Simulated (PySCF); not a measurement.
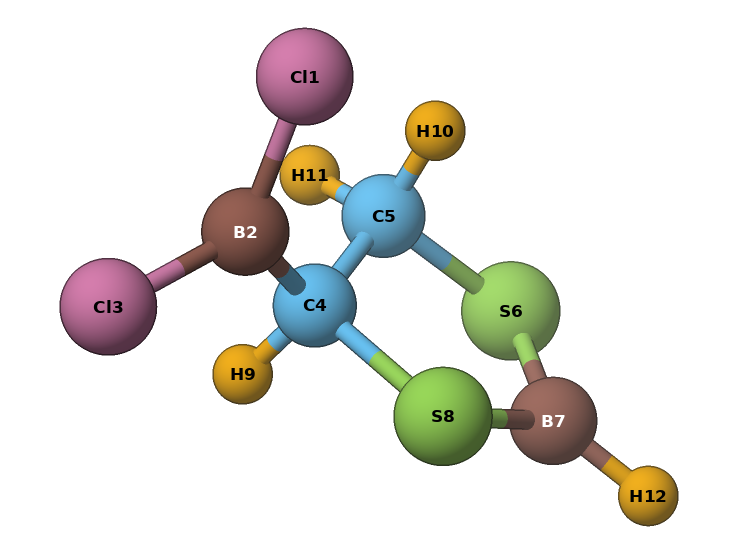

The geometry was computed by an optimisation with PBE0-D3(BJ)/def2-SVP. No frequency run is at hand to confirm it as a minimum. Properties computed with B3LYP/pcJ-1 indirect spin-spin coupling, non-relativistic, gas phase (PySCF 2.14.0). Isotopes: 11B, 13C, 1H, 33S.

Give the spin–spin coupling constants of these pairs, with the number of bonds between them: B2/C4, S6/B7, B7/H12, B7/S8, B2/H9, B2/S8, B2/C5, B2/H10, B2/B7, B2/H11, B2/S6, B7/H11.

| pair | bonds apart | J (Hz) |
| --- | --- | --- |
| B2, C4 | 1 | 75.0 |
| S6, B7 | 1 | −9.4 |
| B7, H12 | 1 | 172.5 |
| B7, S8 | 1 | −11.4 |
| B2, H9 | 2 | −4.7 |
| B2, S8 | 2 | 2.3 |
| B2, C5 | 2 | 0.9 |
| B2, H10 | 3 | 5.6 |
| B2, B7 | 3 | 3.5 |
| B2, H11 | 3 | 0.6 |
| B2, S6 | 3 | 0.9 |
| B7, H11 | 3 | 6.9 |

Timing: the B3LYP/pcJ-1 indirect spin-spin coupling run behind this (12 atoms in its input) took 66 s of wall time on one thread of Arm Neoverse V2, with a peak memory of 1.2 GiB. The host was shared with other jobs.
